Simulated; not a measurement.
**FGaH$_{2}$O···H$_{2}$: density, localisation and related maps**

Input file:

```
crystal:
  periodic: [false, false, false]
  atoms:
    - { symbol: Ga, position_ang: [0.0, 0.0, 0.0] }
    - { symbol: H, position_ang: [0.0, 0.0, 1.92] }
    - { symbol: O, position_ang: [1.5501, 0.0, -0.895] }
    - { symbol: H, position_ang: [1.85, -0.9519, -1.0499] }
    - { symbol: H, position_ang: [-1.3596, 0.0, -0.785] }
    - { symbol: F, position_ang: [0.0896, 1.8959, 0.6306] }
    - { symbol: H, position_ang: [0.048, 1.0157, 1.7717] }
basis:
  gaussian: { orbitals: def2-SVP }
hamiltonian:
  xc: b3lyp
  dispersion: d4
relax:
  f_tol: 0.15
  max_steps: 25
  restrain:
    - { distance: [0, 5], at: 1.7, k: 30.0 }
    - { distance: [6, 1], at: 0.66, k: 30.0 }
    - { distance: [0, 1], at: 2.77, k: 30.0 }
    - { distance: [6, 5], at: 2.12, k: 30.0 }
output:
  orbitals: {}
```

Run with:

```sh
dft run input.yaml --threads 2 --pin off --max-ram 3072MiB --backend cpu --events-out ev --progress --plain --runs-dir out
```

The fields are those of the run's last geometry, not of the input's.

Not at a stationary point (largest force 1.8 eV/Å).

Theory: RKS B3LYP-D4/def2-SVP.

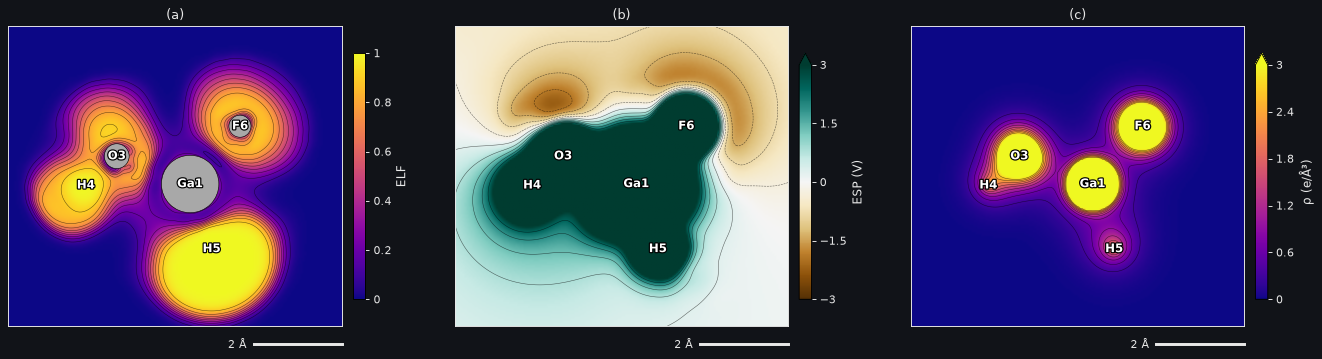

Figure 1. (a) electron localisation function; (b) molecular electrostatic potential; (c) electron density on the plane of atoms O3, Ga1 and H5. Grey discs cover the atomic cores in the ELF map.

Question: What do the fields say about this system?

Answer: The section cuts through Ga, O, H and F sites.
Ga–F (1.73 Å): ρ is about 0.87 e/Å³ halfway; the ELF peaks at about 0.80 in the valence shell of F, 0.5 Å from its nucleus, and is about 0.15 at the midpoint.
Ga–O (1.78 Å): ρ is about 0.89 e/Å³ halfway; the ELF peaks at about 0.85 in the valence shell of O, 0.6 Å from its nucleus, and is about 0.20 at the midpoint.
O–H (0.96 Å): ρ is about 3.6 e/Å³ halfway; the ELF climbs to about 1 towards the hydrogen, as it does in any bond to H; an ordinary covalent bond to hydrogen.
Ga–H (1.55 Å): ρ at the midpoint is about 1 e/Å³; the ELF climbs to about 1 towards the hydrogen.
The ELF also peaks beside O3 and F6, away from the bonds: lone-pair regions.
Outside the dense part of the complex the potential is most negative (−2.2 V) near O3.

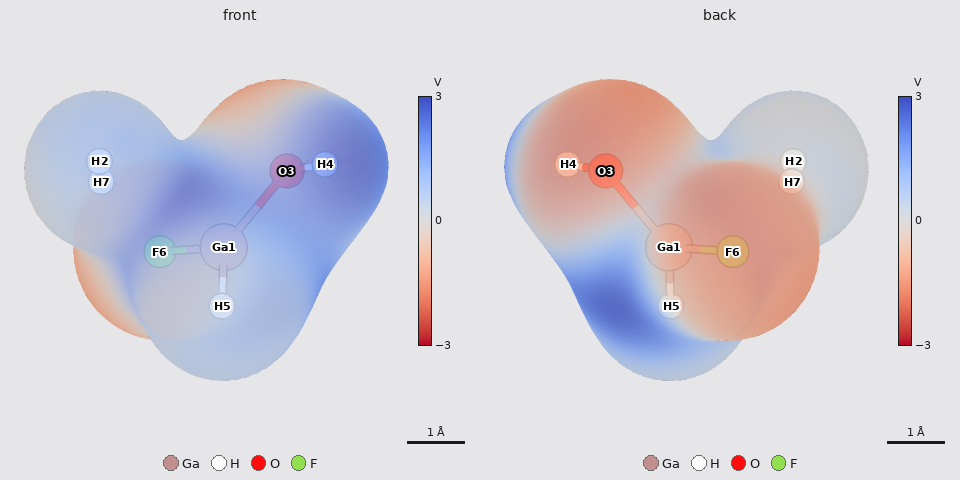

Figure 2. The electrostatic potential painted on the density surface at 0.002 e/bohr³, seen from the front and from behind; red is negative and blue positive.

Question: Which sites attract a positive test charge, and which a negative one?

Answer: A positive charge is drawn to the negative regions and a negative charge to the positive ones. The most negative region (about −1.7 V) lies over O3, the most positive (about +2.7 V) over Ga1. O3 is a likely acceptor of a hydrogen bond.

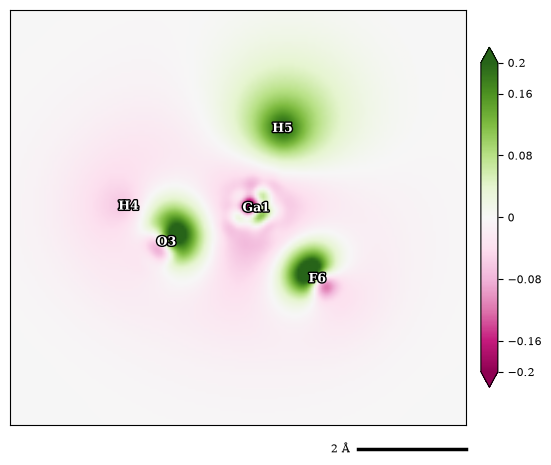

Figure 3. The LUMO on the plane of atoms O3, Ga1 and F6 (values in Å⁻³ᐟ²; the overall sign is arbitrary).

Question: What is the character of this orbital?

Answer: It lies mainly on Ga1 (about 70 %), O3 (about 10 %) and H5 (about 10 %). Its energy is −0.87 eV.

The B3LYP-D4/def2-SVP relaxation behind this (7 atoms in its input) took 12 s (wall time) on 2 threads of Arm Neoverse V1, with a peak memory of 0.16 GiB. The host was shared, so the time is rough. The program was a development build.
